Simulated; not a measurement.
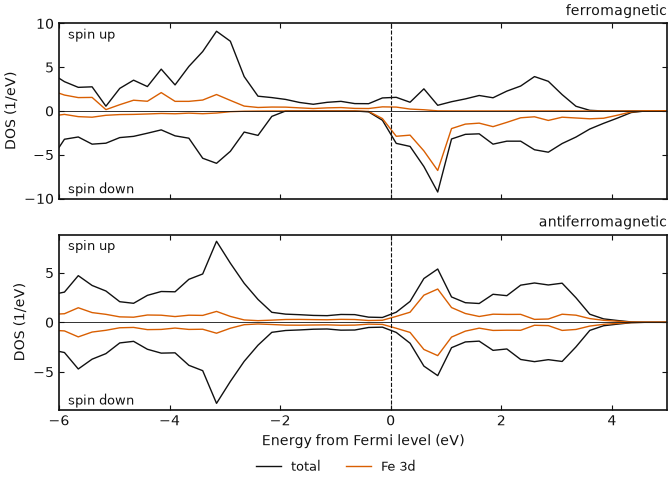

Spin-resolved densities of states of FeBiO$_{3}$, space group Pm-3m, 10 atoms in the cell, in two magnetic states on the same cell (spin down negative; each from its own Fermi level). DFT with r2SCAN, PAW plane waves, spin-polarised, 6×6×3 k mesh, Fermi-Dirac smearing of 0.1 eV.

Q: How does the magnetic order change the electronic structure?

A: Ferromagnetic: net moment 8.8 μB, local moments 8.9 μB in all, metal; antiferromagnetic: net moment 0.0 μB, local moments 9.0 μB in all, metal.

Q: Which of these states is lowest in energy?

A: The antiferromagnetic one; the ferromagnetic state lies 18 meV an atom higher. Other orders weren't compared here.

The structure was built from a prototype or by substitution, so it need not be a known phase. Spin-orbit coupling is left out, which matters for Bi.

Timing: of two timed runs behind this (inputs of 10 atoms), the shorter took 63 s of wall time and the longer 79 s, on 2 threads (processor not recorded). The program was a development build.
